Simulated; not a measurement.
**Molecular dynamics of SiPH5O (part 1 of 3)**

System: SiPH5O.
Method: RKS BHLYP-D4/def2-SVP.

It belongs to a series of runs on one base structure; here: dynamics from the highest image of the converged band. Figures and captions count atoms from 1; the log counts them from 0 in places.

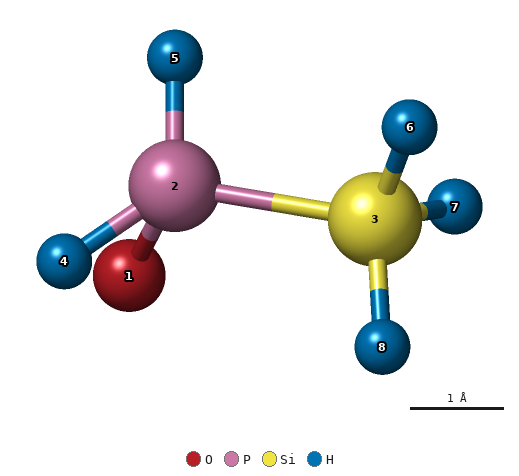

Fig. 1: The structure as given in the input (ball-and-stick view, seen at a tilt; atoms are numbered from 1 in the order of the input). Bond lengths as drawn: H–P 1.42 to 1.44 Å, H–Si 1.48 Å, O–P 1.59 Å and P–Si 2.27 Å.

Input:
```yaml
crystal:
  periodic: [false, false, false]
  atoms:
    - { symbol: O, position_ang: [-1.112348, 0.094923, -1.836037] }
    - { symbol: P, position_ang: [-0.41792, 0.795455, -0.587922] }
    - { symbol: Si, position_ang: [0.546816, -0.682015, 0.839919] }
    - { symbol: H, position_ang: [-1.797115, 1.037607, -0.944336] }
    - { symbol: H, position_ang: [0.663373, 1.654837, -0.919746] }
    - { symbol: H, position_ang: [1.219485, 0.074188, 1.920761] }
    - { symbol: H, position_ang: [1.519348, -1.501393, 0.083149] }
    - { symbol: H, position_ang: [-0.529641, -1.530803, 1.388311] }
basis:
  gaussian: { orbitals: def2-SVP }
hamiltonian:
  xc: { name: BHLYP }
  dispersion: d4
md:
  timestep: 0.5
  n_steps: 200
  ensemble: nve
  temperature: 100.0
  initial_velocities: maxwell_boltzmann
  seed: 6457
```

Launch command:
```bash
dft run input.yaml --threads 1 --pin off --max-ram 2048MiB --backend cpu --events-out ev --progress --plain --runs-dir out
```

Log:
```
Engine: dft, aarch64-unknown-linux-gnu
Functional definition: BHLYP
  parameter a = 0.5
  exchange = (1 - a)*b88_x + a*exact_x
  correlation = lyp_c
766 factors; integrals over basis functions are off by at most 3.2e-4 eV
mean field evaluation 1: about -19277.6461 eV, gradient 5.2e1 eV
mean field evaluation 2: about -19247.6199 eV, gradient 1.3e2 eV
mean field evaluation 4: about -19283.1212 eV, gradient 1.4e0 eV
mean field evaluation 8: about -19283.1269 eV, gradient 3.1e-2 eV
mean field -19283.12695115 eV, -708.6418448818 hartree, gradient 4.5e-5 eV, S^2 0.000000; 0 other end points of the search recorded, 0 dependent functions left out
the calculation of the forces begins
reference -19283.12710670 eV, -708.6418505982 hartree; 21, 21 occupied and 54, 54 virtual orbitals, 766 factors
md step     0: t =     0.00 fs  T =   100.0 K  F+E_penalty+E_count = -19283.32266726 eV  E_kin = 0.077556 eV  conserved = -19283.24511126 eV  (25 SCF iters)
these checks for a lower state are left out or cut short: starts, cluster_reference, orbital_swaps, neighbouring_geometries, increment
766 factors; integrals over basis functions are off by at most 3.2e-4 eV
mean field evaluation 16: about -19283.1255 eV, gradient 4.4e-1 eV
mean field -19283.12516796 eV, -708.6417793508 hartree, gradient 1.3e-5 eV, S^2 0.000000; 0 other end points of the search recorded, 0 dependent functions left out
the calculation of the forces begins
reference -19283.12532345 eV, -708.6417850650 hartree; 21, 21 occupied and 54, 54 virtual orbitals, 766 factors
md step     1: t =     0.50 fs  T =    97.8 K  F+E_penalty+E_count = -19283.32090737 eV  E_kin = 0.075820 eV  conserved = -19283.24508692 eV  (27 SCF iters)
[... from here on the SCF iterations and repeated set-up lines of each step are left out, up to the last step ...]
md step     2: t =     1.00 fs  T =    91.4 K  F+E_penalty+E_count = -19283.31591553 eV  E_kin = 0.070887 eV  conserved = -19283.24502880 eV  (27 SCF iters)
md step     3: t =     1.50 fs  T =    82.1 K  F+E_penalty+E_count = -19283.30859291 eV  E_kin = 0.063644 eV  conserved = -19283.24494916 eV  (27 SCF iters)
md step     4: t =     2.00 fs  T =    71.3 K  F+E_penalty+E_count = -19283.30019342 eV  E_kin = 0.055332 eV  conserved = -19283.24486157 eV  (25 SCF iters)
md step     5: t =     2.50 fs  T =    61.0 K  F+E_penalty+E_count = -19283.29209755 eV  E_kin = 0.047316 eV  conserved = -19283.24478120 eV  (25 SCF iters)
md step     6: t =     3.00 fs  T =    52.7 K  F+E_penalty+E_count = -19283.28557575 eV  E_kin = 0.040855 eV  conserved = -19283.24472084 eV  (25 SCF iters)
md step     7: t =     3.50 fs  T =    47.6 K  F+E_penalty+E_count = -19283.28158446 eV  E_kin = 0.036895 eV  conserved = -19283.24468942 eV  (24 SCF iters)
md step     8: t =     4.00 fs  T =    46.3 K  F+E_penalty+E_count = -19283.28062312 eV  E_kin = 0.035932 eV  conserved = -19283.24469070 eV  (24 SCF iters)
md step     9: t =     4.50 fs  T =    48.9 K  F+E_penalty+E_count = -19283.28267322 eV  E_kin = 0.037950 eV  conserved = -19283.24472282 eV  (24 SCF iters)
md step    10: t =     5.00 fs  T =    54.7 K  F+E_penalty+E_count = -19283.28722722 eV  E_kin = 0.042448 eV  conserved = -19283.24477874 eV  (25 SCF iters)
md step    11: t =     5.50 fs  T =    62.6 K  F+E_penalty+E_count = -19283.29340085 eV  E_kin = 0.048554 eV  conserved = -19283.24484734 eV  (25 SCF iters)
md step    12: t =     6.00 fs  T =    71.2 K  F+E_penalty+E_count = -19283.30011090 eV  E_kin = 0.055196 eV  conserved = -19283.24491502 eV  (28 SCF iters)
md step    13: t =     6.50 fs  T =    79.1 K  F+E_penalty+E_count = -19283.30629330 eV  E_kin = 0.061327 eV  conserved = -19283.24496671 eV  (27 SCF iters)
md step    14: t =     7.00 fs  T =    85.3 K  F+E_penalty+E_count = -19283.31113842 eV  E_kin = 0.066149 eV  conserved = -19283.24498924 eV  (27 SCF iters)
md step    15: t =     7.50 fs  T =    89.4 K  F+E_penalty+E_count = -19283.31431221 eV  E_kin = 0.069342 eV  conserved = -19283.24497007 eV  (27 SCF iters)
md step    16: t =     8.00 fs  T =    91.9 K  F+E_penalty+E_count = -19283.31614975 eV  E_kin = 0.071250 eV  conserved = -19283.24490006 eV  (26 SCF iters)
md step    17: t =     8.50 fs  T =    94.2 K  F+E_penalty+E_count = -19283.31779682 eV  E_kin = 0.073023 eV  conserved = -19283.24477378 eV  (26 SCF iters)
md step    18: t =     9.00 fs  T =    98.9 K  F+E_penalty+E_count = -19283.32129057 eV  E_kin = 0.076700 eV  conserved = -19283.24459014 eV  (26 SCF iters)
md step    19: t =     9.50 fs  T =   109.9 K  F+E_penalty+E_count = -19283.32957842 eV  E_kin = 0.085228 eV  conserved = -19283.24434995 eV  (26 SCF iters)
md step    20: t =    10.00 fs  T =   132.1 K  F+E_penalty+E_count = -19283.34650590 eV  E_kin = 0.102452 eV  conserved = -19283.24405346 eV  (26 SCF iters)
md step    21: t =    10.50 fs  T =   171.7 K  F+E_penalty+E_count = -19283.37682781 eV  E_kin = 0.133135 eV  conserved = -19283.24369312 eV  (26 SCF iters)
md step    22: t =    11.00 fs  T =   236.1 K  F+E_penalty+E_count = -19283.42633429 eV  E_kin = 0.183082 eV  conserved = -19283.24325239 eV  (25 SCF iters)
md step    23: t =    11.50 fs  T =   334.5 K  F+E_penalty+E_count = -19283.50214823 eV  E_kin = 0.259441 eV  conserved = -19283.24270715 eV  (25 SCF iters)
md step    24: t =    12.00 fs  T =   478.5 K  F+E_penalty+E_count = -19283.61315500 eV  E_kin = 0.371104 eV  conserved = -19283.24205057 eV  (26 SCF iters)
md step    25: t =    12.50 fs  T =   681.9 K  F+E_penalty+E_count = -19283.77022491 eV  E_kin = 0.528875 eV  conserved = -19283.24134955 eV  (26 SCF iters, 3 dispersion substeps)
md step    26: t =    13.00 fs  T =   960.0 K  F+E_penalty+E_count = -19283.98538279 eV  E_kin = 0.744501 eV  conserved = -19283.24088170 eV  (26 SCF iters, 3 dispersion substeps)
md step    27: t =    13.50 fs  T =  1323.8 K  F+E_penalty+E_count = -19284.26803691 eV  E_kin = 1.026720 eV  conserved = -19283.24131738 eV  (26 SCF iters, 3 dispersion substeps)
md step    28: t =    14.00 fs  T =  1768.7 K  F+E_penalty+E_count = -19284.61548804 eV  E_kin = 1.371712 eV  conserved = -19283.24377626 eV  (26 SCF iters, 3 dispersion substeps)
md step    29: t =    14.50 fs  T =  2254.5 K  F+E_penalty+E_count = -19284.99768352 eV  E_kin = 1.748490 eV  conserved = -19283.24919388 eV  (25 SCF iters, 3 dispersion substeps)
md step    30: t =    15.00 fs  T =  2694.9 K  F+E_penalty+E_count = -19285.34617545 eV  E_kin = 2.090029 eV  conserved = -19283.25614684 eV  (25 SCF iters, 3 dispersion substeps)
md step    31: t =    15.50 fs  T =  2990.9 K  F+E_penalty+E_count = -19285.57761728 eV  E_kin = 2.319587 eV  conserved = -19283.25802988 eV  (25 SCF iters, 3 dispersion substeps)
md step    32: t =    16.00 fs  T =  3138.1 K  F+E_penalty+E_count = -19285.68204132 eV  E_kin = 2.433761 eV  conserved = -19283.24828060 eV  (23 SCF iters, 3 dispersion substeps)
md step    33: t =    16.50 fs  T =  3288.8 K  F+E_penalty+E_count = -19285.78954598 eV  E_kin = 2.550653 eV  conserved = -19283.23889285 eV  (23 SCF iters, 3 dispersion substeps)
md step    34: t =    17.00 fs  T =  3560.2 K  F+E_penalty+E_count = -19286.00911406 eV  E_kin = 2.761125 eV  conserved = -19283.24798947 eV  (24 SCF iters, 3 dispersion substeps)
md step    35: t =    17.50 fs  T =  3821.8 K  F+E_penalty+E_count = -19286.22577300 eV  E_kin = 2.964029 eV  conserved = -19283.26174378 eV  (23 SCF iters, 3 dispersion substeps)
md step    36: t =    18.00 fs  T =  3864.9 K  F+E_penalty+E_count = -19286.26101341 eV  E_kin = 2.997454 eV  conserved = -19283.26355931 eV  (24 SCF iters, 3 dispersion substeps)
md step    37: t =    18.50 fs  T =  3643.4 K  F+E_penalty+E_count = -19286.08316459 eV  E_kin = 2.825711 eV  conserved = -19283.25745337 eV  (25 SCF iters, 3 dispersion substeps)
md step    38: t =    19.00 fs  T =  3252.0 K  F+E_penalty+E_count = -19285.77302867 eV  E_kin = 2.522145 eV  conserved = -19283.25088406 eV  (26 SCF iters, 3 dispersion substeps)
md step    39: t =    19.50 fs  T =  2808.3 K  F+E_penalty+E_count = -19285.42444971 eV  E_kin = 2.177972 eV  conserved = -19283.24647748 eV  (25 SCF iters, 3 dispersion substeps)
md step    40: t =    20.00 fs  T =  2396.6 K  F+E_penalty+E_count = -19285.10282268 eV  E_kin = 1.858735 eV  conserved = -19283.24408776 eV  (26 SCF iters, 3 dispersion substeps)
md step    41: t =    20.50 fs  T =  2064.6 K  F+E_penalty+E_count = -19284.84416468 eV  E_kin = 1.601211 eV  conserved = -19283.24295413 eV  (25 SCF iters, 3 dispersion substeps)
md step    42: t =    21.00 fs  T =  1834.9 K  F+E_penalty+E_count = -19284.66550831 eV  E_kin = 1.423111 eV  conserved = -19283.24239696 eV  (25 SCF iters, 3 dispersion substeps)
md step    43: t =    21.50 fs  T =  1719.0 K  F+E_penalty+E_count = -19284.57531042 eV  E_kin = 1.333211 eV  conserved = -19283.24209916 eV  (25 SCF iters, 3 dispersion substeps)
md step    44: t =    22.00 fs  T =  1722.8 K  F+E_penalty+E_count = -19284.57815841 eV  E_kin = 1.336160 eV  conserved = -19283.24199890 eV  (26 SCF iters, 3 dispersion substeps)
md step    45: t =    22.50 fs  T =  1848.0 K  F+E_penalty+E_count = -19284.67544592 eV  E_kin = 1.433200 eV  conserved = -19283.24224566 eV  (26 SCF iters, 3 dispersion substeps)
md step    46: t =    23.00 fs  T =  2088.7 K  F+E_penalty+E_count = -19284.86330611 eV  E_kin = 1.619899 eV  conserved = -19283.24340685 eV  (25 SCF iters, 3 dispersion substeps)
md step    47: t =    23.50 fs  T =  2420.2 K  F+E_penalty+E_count = -19285.12375949 eV  E_kin = 1.877043 eV  conserved = -19283.24671647 eV  (26 SCF iters, 3 dispersion substeps)
md step    48: t =    24.00 fs  T =  2775.0 K  F+E_penalty+E_count = -19285.40624989 eV  E_kin = 2.152180 eV  conserved = -19283.25406959 eV  (26 SCF iters, 3 dispersion substeps)
md step    49: t =    24.50 fs  T =  3012.3 K  F+E_penalty+E_count = -19285.60312530 eV  E_kin = 2.336256 eV  conserved = -19283.26686899 eV  (25 SCF iters, 3 dispersion substeps)
md step    50: t =    25.00 fs  T =  2918.1 K  F+E_penalty+E_count = -19285.54241738 eV  E_kin = 2.263195 eV  conserved = -19283.27922212 eV  (27 SCF iters, 3 dispersion substeps)
md step    51: t =    25.50 fs  T =  2364.4 K  F+E_penalty+E_count = -19285.10079820 eV  E_kin = 1.833737 eV  conserved = -19283.26706163 eV  (28 SCF iters, 3 dispersion substeps)
md step    52: t =    26.00 fs  T =  1688.1 K  F+E_penalty+E_count = -19284.53134779 eV  E_kin = 1.309239 eV  conserved = -19283.22210909 eV  (25 SCF iters, 3 dispersion substeps)
md step    53: t =    26.50 fs  T =  1589.1 K  F+E_penalty+E_count = -19284.45243109 eV  E_kin = 1.232416 eV  conserved = -19283.22001555 eV  (25 SCF iters, 3 dispersion substeps)
md step    54: t =    27.00 fs  T =  2097.0 K  F+E_penalty+E_count = -19284.89095665 eV  E_kin = 1.626357 eV  conserved = -19283.26459985 eV  (25 SCF iters, 3 dispersion substeps)
md step    55: t =    27.50 fs  T =  2526.1 K  F+E_penalty+E_count = -19285.23751128 eV  E_kin = 1.959116 eV  conserved = -19283.27839492 eV  (25 SCF iters, 3 dispersion substeps)
md step    56: t =    28.00 fs  T =  2513.3 K  F+E_penalty+E_count = -19285.21570297 eV  E_kin = 1.949218 eV  conserved = -19283.26648469 eV  (25 SCF iters, 3 dispersion substeps)
md step    57: t =    28.50 fs  T =  2174.0 K  F+E_penalty+E_count = -19284.93950664 eV  E_kin = 1.686033 eV  conserved = -19283.25347325 eV  (31 SCF iters, 3 dispersion substeps)
md step    58: t =    29.00 fs  T =  1724.3 K  F+E_penalty+E_count = -19284.58312427 eV  E_kin = 1.337291 eV  conserved = -19283.24583324 eV  (31 SCF iters, 3 dispersion substeps)
md step    59: t =    29.50 fs  T =  1310.9 K  F+E_penalty+E_count = -19284.25892112 eV  E_kin = 1.016652 eV  conserved = -19283.24226872 eV  (32 SCF iters, 3 dispersion substeps)
md step    60: t =    30.00 fs  T =  1007.4 K  F+E_penalty+E_count = -19284.02214016 eV  E_kin = 0.781289 eV  conserved = -19283.24085164 eV  (26 SCF iters, 3 dispersion substeps)
md step    61: t =    30.50 fs  T =   844.7 K  F+E_penalty+E_count = -19283.89549785 eV  E_kin = 0.655118 eV  conserved = -19283.24037951 eV  (32 SCF iters, 3 dispersion substeps)
md step    62: t =    31.00 fs  T =   833.5 K  F+E_penalty+E_count = -19283.88672964 eV  E_kin = 0.646406 eV  conserved = -19283.24032381 eV  (31 SCF iters, 3 dispersion substeps)
md step    63: t =    31.50 fs  T =   975.0 K  F+E_penalty+E_count = -19283.99678082 eV  E_kin = 0.756146 eV  conserved = -19283.24063511 eV  (32 SCF iters, 3 dispersion substeps)
md step    64: t =    32.00 fs  T =  1262.2 K  F+E_penalty+E_count = -19284.22058945 eV  E_kin = 0.978905 eV  conserved = -19283.24168437 eV  (32 SCF iters, 3 dispersion substeps)
md step    65: t =    32.50 fs  T =  1672.4 K  F+E_penalty+E_count = -19284.54135882 eV  E_kin = 1.297008 eV  conserved = -19283.24435054 eV  (25 SCF iters, 3 dispersion substeps)
md step    66: t =    33.00 fs  T =  2150.1 K  F+E_penalty+E_count = -19284.91747812 eV  E_kin = 1.667543 eV  conserved = -19283.24993506 eV  (25 SCF iters, 3 dispersion substeps)
md step    67: t =    33.50 fs  T =  2587.0 K  F+E_penalty+E_count = -19285.26556197 eV  E_kin = 2.006400 eV  conserved = -19283.25916218 eV  (25 SCF iters, 3 dispersion substeps)
md step    68: t =    34.00 fs  T =  2823.2 K  F+E_penalty+E_count = -19285.45744245 eV  E_kin = 2.189525 eV  conserved = -19283.26791748 eV  (25 SCF iters, 3 dispersion substeps)
md step    69: t =    34.50 fs  T =  2748.2 K  F+E_penalty+E_count = -19285.39285883 eV  E_kin = 2.131409 eV  conserved = -19283.26144946 eV  (25 SCF iters, 3 dispersion substeps)
md step    70: t =    35.00 fs  T =  2533.8 K  F+E_penalty+E_count = -19285.19806203 eV  E_kin = 1.965104 eV  conserved = -19283.23295842 eV  (24 SCF iters, 3 dispersion substeps)
md step    71: t =    35.50 fs  T =  2616.7 K  F+E_penalty+E_count = -19285.25460572 eV  E_kin = 2.029427 eV  conserved = -19283.22517894 eV  (23 SCF iters, 3 dispersion substeps)
md step    72: t =    36.00 fs  T =  3096.0 K  F+E_penalty+E_count = -19285.65650741 eV  E_kin = 2.401109 eV  conserved = -19283.25539890 eV  (23 SCF iters, 3 dispersion substeps)
md step    73: t =    36.50 fs  T =  3541.1 K  F+E_penalty+E_count = -19286.01946760 eV  E_kin = 2.746335 eV  conserved = -19283.27313260 eV  (24 SCF iters, 3 dispersion substeps)
md step    74: t =    37.00 fs  T =  3619.3 K  F+E_penalty+E_count = -19286.07486045 eV  E_kin = 2.806952 eV  conserved = -19283.26790865 eV  (24 SCF iters, 3 dispersion substeps)
md step    75: t =    37.50 fs  T =  3359.2 K  F+E_penalty+E_count = -19285.86250508 eV  E_kin = 2.605236 eV  conserved = -19283.25726915 eV  (24 SCF iters, 3 dispersion substeps)
md step    76: t =    38.00 fs  T =  2929.6 K  F+E_penalty+E_count = -19285.52170226 eV  E_kin = 2.272088 eV  conserved = -19283.24961399 eV  (25 SCF iters, 3 dispersion substeps)
md step    77: t =    38.50 fs  T =  2471.0 K  F+E_penalty+E_count = -19285.16186522 eV  E_kin = 1.916423 eV  conserved = -19283.24544246 eV  (25 SCF iters, 3 dispersion substeps)
md step    78: t =    39.00 fs  T =  2064.9 K  F+E_penalty+E_count = -19284.84494287 eV  E_kin = 1.601442 eV  conserved = -19283.24350082 eV  (25 SCF iters, 3 dispersion substeps)
md step    79: t =    39.50 fs  T =  1748.8 K  F+E_penalty+E_count = -19284.59890484 eV  E_kin = 1.356285 eV  conserved = -19283.24262030 eV  (25 SCF iters, 3 dispersion substeps)
md step    80: t =    40.00 fs  T =  1539.2 K  F+E_penalty+E_count = -19284.43597896 eV  E_kin = 1.193741 eV  conserved = -19283.24223752 eV  (25 SCF iters, 3 dispersion substeps)
md step    81: t =    40.50 fs  T =  1443.8 K  F+E_penalty+E_count = -19284.36194935 eV  E_kin = 1.119776 eV  conserved = -19283.24217367 eV  (26 SCF iters, 3 dispersion substeps)
md step    82: t =    41.00 fs  T =  1463.2 K  F+E_penalty+E_count = -19284.37720715 eV  E_kin = 1.134837 eV  conserved = -19283.24236988 eV  (25 SCF iters, 3 dispersion substeps)
md step    83: t =    41.50 fs  T =  1594.1 K  F+E_penalty+E_count = -19284.47917255 eV  E_kin = 1.236349 eV  conserved = -19283.24282370 eV  (24 SCF iters, 3 dispersion substeps)
md step    84: t =    42.00 fs  T =  1829.1 K  F+E_penalty+E_count = -19284.66287679 eV  E_kin = 1.418598 eV  conserved = -19283.24427904 eV  (25 SCF iters, 3 dispersion substeps)
md step    85: t =    42.50 fs  T =  2138.6 K  F+E_penalty+E_count = -19284.90605710 eV  E_kin = 1.658599 eV  conserved = -19283.24745822 eV  (25 SCF iters, 3 dispersion substeps)
md step    86: t =    43.00 fs  T =  2459.5 K  F+E_penalty+E_count = -19285.16122116 eV  E_kin = 1.907506 eV  conserved = -19283.25371475 eV  (26 SCF iters, 3 dispersion substeps)
md step    87: t =    43.50 fs  T =  2674.7 K  F+E_penalty+E_count = -19285.33902138 eV  E_kin = 2.074411 eV  conserved = -19283.26461048 eV  (26 SCF iters, 3 dispersion substeps)
md step    88: t =    44.00 fs  T =  2598.0 K  F+E_penalty+E_count = -19285.29343667 eV  E_kin = 2.014927 eV  conserved = -19283.27850936 eV  (25 SCF iters, 3 dispersion substeps)
```

Run time: the BHLYP-D4/def2-SVP dynamics run behind this (8 atoms in its input) took 6 min on one thread of Arm Neoverse V2, with a peak memory of 0.16 GiB. The host was shared, so the time is rough. The program was a development build.
